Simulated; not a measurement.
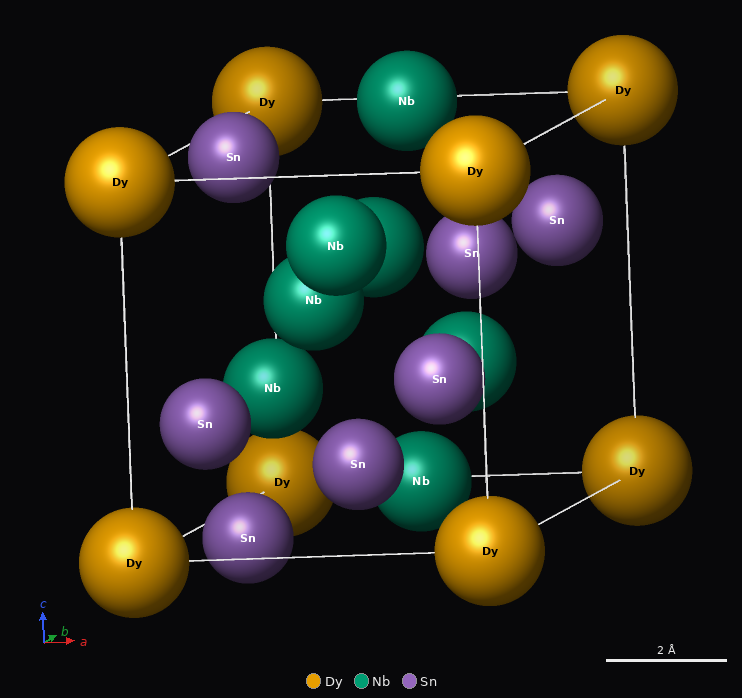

Spheres-only representation of a periodic structure, projected slightly off an axis. Thin lines show the simulation cell, with boundary atoms drawn in all their periodic places.

Caption:

- It has the composition DyNb$_{6}$Sn$_{6}$.
- Its symmetry is the lowest possible, P1.
- The atoms show no order inside the cell.
- The cell has 13 atoms, namely 1 Dy, 6 Nb, 6 Sn.

Where the cell comes from: a made-up disordered cell. No relaxation was applied. It was the input of a calculation with the program.

At this level of theory the cell isn't at rest (force components up to 4.0 eV/Å), so its distances can differ from those at equilibrium, the more so the softer the solid.

Cost: the run behind this (13 atoms in its input) took 4.2 min (wall time) on one thread (processor not recorded). The program was a development build.
